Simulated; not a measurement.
## Run report: GaN, single-point calculation

GaN (P6₃/mmc, 4 atoms in the cell), computed with DFT, PBEsol, plane waves, PAW, no spin polarisation.

The structure was built on a prototype by a generator. The geometry comes from this level: r2SCAN. It belongs to a series of runs on one base structure; here: scf.mixing.preconditioner = none.

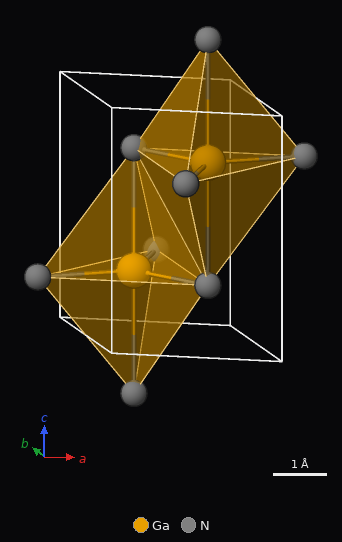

Figure 1. The input geometry (polyhedral view of the cell of the calculation, seen slightly off an axis; polyhedra are completed across the faces of the cell). An atom can appear more than once, as a periodic image.

Input
```yaml
crystal:
  lattice:
    - [3.3000346668, 0.0, 0.0]
    - [-1.6500173334, 2.8579138548, 0.0]
    - [0.0, 0.0, 4.7558752377]
  atoms:
    - { symbol: Ga, position: [0.3333333333, 0.6666666667, 0.25] }
    - { symbol: Ga, position: [0.6666666667, 0.3333333333, 0.75] }
    - { symbol: "N", position: [0.6666666667, 0.3333333333, 0.25] }
    - { symbol: "N", position: [0.3333333333, 0.6666666667, 0.75] }
kpoints:
  mp_grid: { grid: [6, 6, 4] }
hamiltonian:
  xc: pbesol
scf:
  occupations: { method: fixed }
  n_extra_bands: 5
  mixing: { preconditioner: none }
output:
  forces: true
  stress: true
  eigenvalues: true
```

Run on 4 threads of Arm Neoverse N1, 112 GiB of memory available, shared host.

Run as:
```bash
dft run input.yaml --threads 4 --pin off --max-ram 3686MiB --backend cpu --events-out ev --progress --plain --runs-dir out
```

Log
```
scf.n_extra_bands = 5 over 18 filled bands (N_el = 36.0): the run solves 23 bands
Engine: dft, aarch64-unknown-linux-gnu
Pseudopotentials: kind: paw
Pseudopotential: Ga, paw, valence charge 13, recommended cutoff 420 eV (normal), Ga.paw
Pseudopotential: N, paw, valence charge 5, recommended cutoff 420 eV (normal), N.paw
Functional definition: PBEsol
  exchange = pbesol_x
  correlation = pbesol_c
Crystal: 4 atoms, lattice volume = 44.854 Å³
Basis set: ecut = 420 eV, 915 PW (Γ), exchange–correlation on 48×48×64 points (8 copies of the dense FFT grid, shifted against one another)
Bands: 23, of which v1, the nominal top of the filled ones, is band 18 counted from 1 (17 counted from 0)
Symmetry: 24 space group operations
Space group: P63/mmc (ITA 194), of the structure as read, at distance tolerance 3.6e-5 Å
k-points: 21 of 144
Non-local potential: Ga, projectors of the file, l = 0: 2, l = 1: 2, l = 2: 3, l = 3: 1
Non-local potential: N, projectors of the file, l = 0: 2, l = 1: 2, l = 2: 1
PAW form: soft (Blöchl's): semilocal exchange-correlation on the pseudo side does not see the compensation charge
PAW frozen core: Ga, regenerated for the run's functional, and the local potential with it (the file was generated under x = pbe(κ = 0.804, μ = 0.2195149727645171), c = pbe(β = 0.06672455060314922))
PAW frozen core: N, regenerated for the run's functional, and the local potential with it (the file was generated under x = pbe(κ = 0.804, μ = 0.2195149727645171), c = pbe(β = 0.06672455060314922))
PAW one-centre angular grid: Ga, 590 points (default); XC on 64 Gauss nodes
PAW one-centre angular grid: N, 110 points (default); XC on 64 Gauss nodes
Initial density: superposition of atomic densities (neutral atoms: chi_scale 0, normalization atom), corrected by the library's trained network
Initial wavefunctions: pseudopotential atomic-orbital guess
Functional: x = pbesol(κ = 0.804, μ = 0.12345679012345678), c = pbesol(β = 0.046)
SCF iter   1: F=—  HF=-8244.765084 eV  |F-HF|=—  |Δ(HF+E_count)|=         —  Δρ=9.21e-3  dr2=3.47e-2  ethr=1.77e-3  ⟨swp⟩=4.2  Hψ=1722  notcnv=0  defer=44
SCF iter   2: F=—  HF=-8244.756866 eV  |F-HF|=—  |Δ(HF+E_count)|=   8.22e-3  Δρ=3.66e-3  dr2=5.50e-3  ethr=9.64e-5  ⟨swp⟩=2.2  Hψ=892  notcnv=0  defer=62
SCF iter   3: F=—  HF=-8244.755359 eV  |F-HF|=—  |Δ(HF+E_count)|=   1.51e-3  Δρ=6.21e-4  dr2=7.84e-5  ethr=1.53e-5  ⟨swp⟩=2.0  Hψ=653  notcnv=0  defer=62
SCF iter   4: F=—  HF=-8244.755427 eV  |F-HF|=—  |Δ(HF+E_count)|=   6.81e-5  Δρ=2.89e-4  dr2=1.55e-5  ethr=2.18e-7  ⟨swp⟩=2.2  Hψ=833  notcnv=0  defer=41
SCF iter   5: F=—  HF=-8244.755454 eV  |F-HF|=—  |Δ(HF+E_count)|=   2.67e-5  Δρ=2.26e-5  dr2=1.27e-7  ethr=4.31e-8  ⟨swp⟩=2.1  Hψ=753  notcnv=0  defer=58
SCF iter   6: F=-8244.755454 eV  HF=-8244.755454 eV  |F-HF|=4.22e-10  |Δ(HF+E_count)|=   1.94e-7  Δρ=2.96e-6  dr2=3.31e-9  ethr=2.78e-10  ⟨swp⟩=8.9  Hψ=2466  notcnv=0
SCF 1 converged in 6 iterations: F = -8244.755454 eV  dr2 = 3.31e-9
  greatest PAW one-centre occupation: 0.996 electrons in one spin orbital (limit 2), on the Ga atom at site 1 (counted from 0), in its partial waves of l = 2
SCF converged after 6 iterations
Free energy (F): -8244.755454 eV
Harris-Foulkes:  -8244.755454 eV  (|F-HF|=4.22e-10)
Internal energy: -8244.755454 eV  (E = F + TS)
E sigma→0 (E₀):  -8244.755454 eV
Fermi energy:    10.450115 eV
--- Per-component energies (eV) ---
  E_band       = -6.957658
  E_kinetic    = 493.567346
  E_local      = -3860.963444  (includes V_loc(G=0)·N_el)
  E_nonlocal   = 952.205523
  E_hartree    = 1776.182348
  E_xc         = -255.031697
  E_vxc        = -267.324708  (∫ρ·V_xc dr)
  E_paw        = -4153.427480  (= ΣΔE_a)
  E_vpaw       = -876.805225  (= ΣTr[D̂ρ^β])
  E_aug_tail   = 0.000075  (compensation charges beyond the density's cutoff)
  E_ewald      = -3199.070278
  E_core_change = 1.782153  (= ΣΔE_core)
  E_smearing   = -0.000000  (= −TS)
  E_closure    = 0.000000  (closes the sum)
  Σ components = -8244.755454   (vs F -8244.755454, Δ=0.00e0)
--- Forces (eV/Å), atoms counted from 1 ---
  atom   1  Ga     0.00000000    -0.00000000    -0.00000000
  atom   2  Ga     0.00000000     0.00000000     0.00000000
  atom   3  N      0.00000000     0.00000000    -0.00000000
  atom   4  N     -0.00000000    -0.00000000     0.00000000
  max |Σ_I F_I| component: 7.40e-17 eV/Å
--- Stress (GPa, compression-positive) ---
        0.400822       0.000000      -0.000000
       -0.000000       0.400822       0.000000
       -0.000000       0.000000      -0.589343
  P = ⅓ Tr σ = 0.0708 GPa (0.708 kbar)
--- Band table (eV; the first three rows and the last of 21) ---
  k-point 0: bands = ["-6.2769", "-5.3486", "-3.7903", "-3.7903", "-3.7819", "-3.7819", "-3.5950", "-3.5950", "-3.5358", "-3.4395", "-3.4395", "-1.4414", "3.7678", "8.3257", "8.3257", "9.5131", "9.5131", "10.4501", "11.8499", "12.4384", "18.6423", "18.6423", "19.9694"]
  k-point 1: bands = ["-6.0627", "-5.3881", "-3.8060", "-3.8060", "-3.7953", "-3.7953", "-3.5560", "-3.5560", "-3.4854", "-3.4509", "-3.4509", "-2.1794", "4.9049", "8.5035", "8.5035", "8.9917", "9.3483", "9.3483", "12.9273", "13.2430", "18.6530", "18.6530", "19.2002"]
  k-point 2: bands = ["-5.6265", "-5.6265", "-3.8133", "-3.8133", "-3.8133", "-3.8133", "-3.4917", "-3.4917", "-3.4917", "-3.4917", "-3.1307", "-3.1307", "6.9835", "6.9835", "8.9309", "8.9309", "8.9309", "8.9309", "13.9544", "13.9544", "18.2255", "18.2255", "19.0594"]
  k-point 20: bands = ["-4.9610", "-4.9610", "-3.7641", "-3.7641", "-3.5784", "-3.5784", "-3.5544", "-3.5544", "-3.5381", "-3.5381", "-1.7309", "-1.7309", "3.2481", "3.2481", "5.1881", "5.1881", "9.8732", "9.8732", "15.8818", "15.8818", "17.8608", "17.8608", "18.4861"]
```

Key numbers

- outcome: converged
- space group (tolerance 0.01 Å): P6₃/mmc (194)
- electrons treated: 36
- free energy: −8244.7555 eV
- Fermi energy: 10.450 eV
- gap on the k-point mesh: 1.40 eV
- pressure: 0.07 GPa
- largest force (length of the vector): under 0.001 eV/Å
- wall time: 0.82 s (CPU time 2.3 s)
- peak memory: 0.31 GiB

Remarks

Settings chosen away from the usual ones: scf.mixing.preconditioner = none.
